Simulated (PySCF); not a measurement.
System: C6H7N2 (SMILES C#CC[n+]1cc[nH]c1) (charge +1).

Input file:

```
{"job": {"kind": "uv", "xc": "PBE0", "basis": "def2-SVPD", "nstates": 6, "ntriplets": 2}, "charge": 1, "multiplicity": 1}
C     -1.867629     2.495590    -0.186364
C     -1.727122     1.308161    -0.171727
C     -1.528422    -0.132733    -0.153637
N     -0.116415    -0.443202    -0.015113
C      0.547537    -0.597014     1.164516
C      1.859957    -0.808623     0.867780
N      1.964619    -0.773986    -0.488666
C      0.758811    -0.549059    -1.005953
H     -2.020902     3.534702    -0.201446
H     -1.905510    -0.567083    -1.084229
H     -2.071365    -0.567614     0.690389
H      0.055364    -0.548149     2.114955
H      2.697512    -0.976945     1.513957
H      2.819610    -0.899769    -1.014986
H      0.529540    -0.466286    -2.051389
```

Launched as:

```sh
OMP_NUM_THREADS=1 python probes_run.py task.json out
```

Geometry: GFN2-xTB.

Computed with PySCF 2.14.0, PBE0/def2-SVPD, SCF density, gas phase.

Question: Predict the electron density and electron localisation function between the atoms.

Answer: C–N (1.33 Å): the density is about 2.5 e/Å³ at the midpoint; the ELF peaks at about 0.90 between the atoms, as expected for a covalent bond.
N–H (1.01 Å): ρ is about 3 e/Å³ halfway; the ELF climbs to about 1 towards the hydrogen, as it does in any bond to H (an ordinary covalent bond to hydrogen).
C–C (1.36 Å): the density is about 2.2 e/Å³ at the midpoint; the ELF peaks at about 0.95 between the atoms; a covalent bond.
C–N (1.45 Å): the density is about 1.9 e/Å³ at the midpoint, with its minimum of 1.7 e/Å³ about 0.5 Å from C; the ELF peaks at about 0.95 between the atoms (a covalent bond).

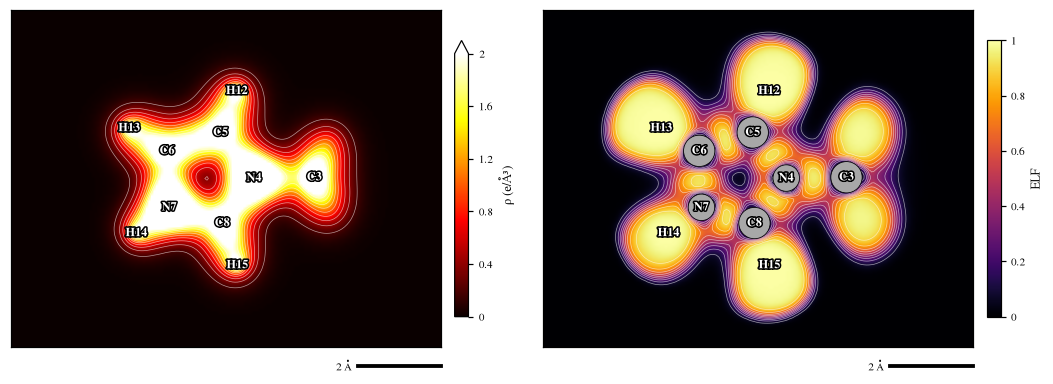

Computed electron density and electron localisation function on the plane of atoms N7, C8 and H15, in this order. Grey discs cover the atomic cores in the ELF map. 

Cost: the TDDFT PBE0/def2-SVPD run behind this (15 atoms in its input) took 37 s of wall time on one thread of Arm Neoverse V1, with a peak memory of 0.88 GiB. The host was shared with other jobs, which can slow a run.
